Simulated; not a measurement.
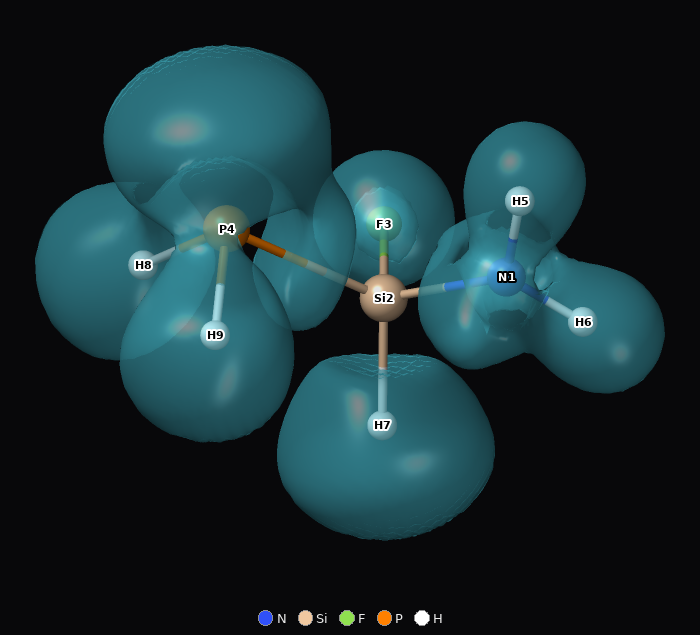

Figure. FH$_{5}$NPSi (SMILES N[SiH](F)P). Isosurface of the electron localisation function at 0.75 (cyan), seen from one side. Only the valence region is drawn (cores and ρ < 0.01 e/Å³ removed).

Geometry: PBE0-D4/def2-TZVP.

Computed with an electronic-structure code, RKS PBE0-D4/def2-TZVPP.

```xyz
9

N    -0.1946    1.3382   -0.8055
Si    0.5556   -0.0090   -0.0993
F     1.4843   -0.8566   -1.1002
P    -1.0651   -1.4225    0.5273
H    -0.9692    1.2472   -1.4419
H     0.2834    2.2174   -0.9133
H     1.4659    0.4972    0.9537
H    -0.1596   -2.3377    1.1255
H    -1.3121   -0.7206    1.7368
```

Q: What do the ELF domains correspond to?

A: The surface consists of one region around a hydrogen nucleus, one region wrapped around F (its lone pairs, merged into a ring or cap), one joined region spread over several atoms (H, N), in which their bonds and any lone pairs are merged and one joined region spread over several atoms (H, P), in which their bonds and any lone pairs are merged.

Values along some short contacts:
Si–F (1.61 Å): the ELF peaks at about 0.85 in the valence shell of F, 0.6 Å from its nucleus, and is about 0.55 at the midpoint. Si–N (1.70 Å): the ELF peaks at about 0.90 between the atoms (a polar covalent bond).

Run time: the PBE0-D4/def2-TZVPP single point behind this (9 atoms in its input) took 7 s on 2 threads of Arm Neoverse N1. Command: `dft run in.yaml --threads 2 --pin off --events-out ev --progress --plain --max-ram 4352MiB`. The host was shared, so the time is rough. The program was a development build.
